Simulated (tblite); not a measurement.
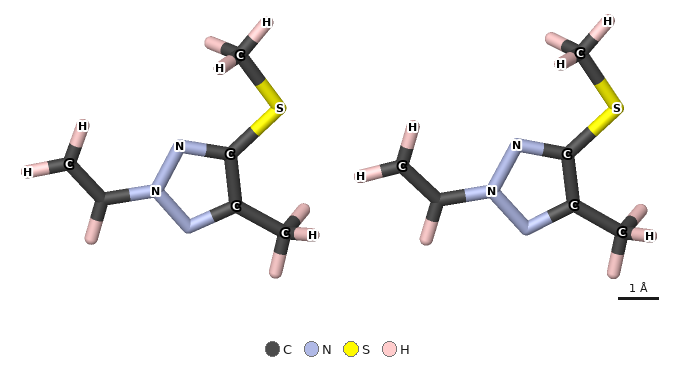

Two geometries of C$_{6}$H$_{9}$N$_{3}$S, drawn at one scale. One is the start of a relaxation, the other its converged end. Style: stick. Shown at a tilt.

These are results of tblite 0.8.0, GFN2-xTB geometry optimisation, gas phase, not measurements. 

Which one is relaxed?

The left one is the relaxed one. The largest move after the best rigid fit is that of an H atom, 0.17 Å. Largest moves by element: H 0.17 Å, C 0.13 Å, N 0.06 Å, S 0.02 Å. Some distances before and after: N–N 1.390 → 1.323 Å, C–C 1.354 → 1.325 Å, C–C 1.394 → 1.420 Å, C–N 1.341 → 1.318 Å. Bond angles that change, for instance: C–C–H 120.0° → 124.5°, N–C–C 120.6° → 124.8°, C–C–N 126.3° → 123.3°. Over 50 geometry steps the energy falls by 6.60 kcal/mol.

Cost: the GFN2-xTB geometry optimisation behind this (19 atoms in its input) took 0.34 s of wall time on one thread of Arm Neoverse V2, with a peak memory of 0.18 GiB. The host was shared with other jobs.
